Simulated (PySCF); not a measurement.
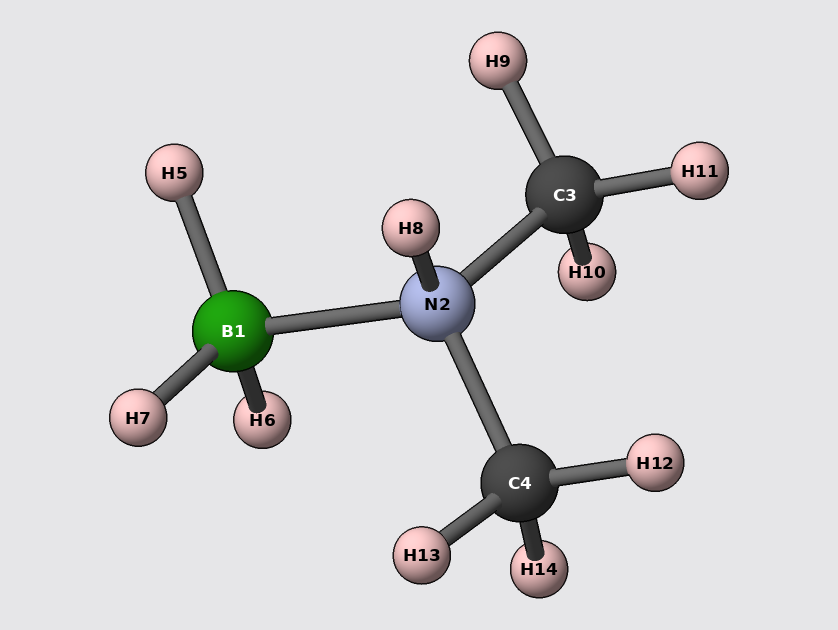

The questions are on IAO charges. Computed geometry: PBE0-D3(BJ)/def2-SVP optimisation. No frequency run is at hand to confirm it as a minimum. Method: PBE0/STO-3G, gas phase (PySCF 2.14.0).

Give the IAO charges atom by atom.

```json
{"atom": "B1", "value (e)": "−0.31"}
{"atom": "N2", "value (e)": "−0.12"}
{"atom": "C3", "value (e)": "−0.30"}
{"atom": "C4", "value (e)": "−0.30"}
{"atom": "H5", "value (e)": "−0.05"}
{"atom": "H6", "value (e)": "−0.05"}
{"atom": "H7", "value (e)": "−0.05"}
{"atom": "H8", "value (e)": "0.26"}
{"atom": "H9", "value (e)": "0.16"}
{"atom": "H10", "value (e)": "0.16"}
{"atom": "H11", "value (e)": "0.14"}
{"atom": "H12", "value (e)": "0.14"}
{"atom": "H13", "value (e)": "0.16"}
{"atom": "H14", "value (e)": "0.16"}
```

The PBE0/STO-3G NMR shielding run behind this (14 atoms in its input) took 2.7 s (wall time) on one thread of Arm Neoverse V1, with a peak memory of 0.59 GiB. The host was shared with other jobs, which can slow a run.
